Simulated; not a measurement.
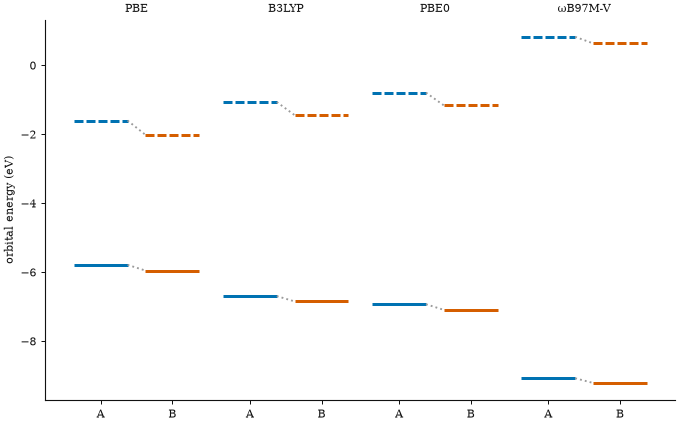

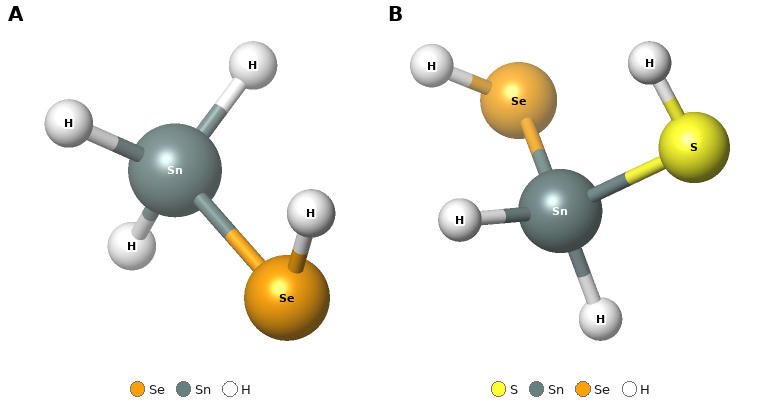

One change: A, SnH₄Se (SMILES [SeH][SnH3]), becomes B, SnH₄SeS (SMILES [SH][SnH2][SeH]). H on Sn is replaced by SH. HOMO (solid) and LUMO (dashed) computed in def2-TZVPP at PBE0-D4/def2-TZVP geometries, both minima by their frequencies, gas phase. Empty levels above zero depend strongly on the basis.

### What does the change do to HOMO and LUMO?

PBE: the HOMO falls by 0.17 eV, the LUMO falls by 0.41 eV, and the separation goes from 4.19 to 3.94 eV. B3LYP: the HOMO falls by 0.16 eV, the LUMO falls by 0.38 eV, and the separation goes from 5.63 to 5.40 eV. PBE0: the HOMO falls by 0.17 eV, the LUMO falls by 0.37 eV, and the separation goes from 6.14 to 5.93 eV. ωB97M-V: the HOMO falls by 0.14 eV, the LUMO falls by 0.19 eV, and the separation goes from 9.90 to 9.85 eV.

### Do the functionals agree on the effect?

They agree on the direction for both levels; the HOMO shift lies between −0.17 and −0.14 eV and the LUMO shift between −0.41 and −0.19 eV, while the separations themselves differ by up to 5.9 eV between functionals.

Note: core potentials past krypton; spin-orbit coupling is left out, and with Sn it can shift these values.
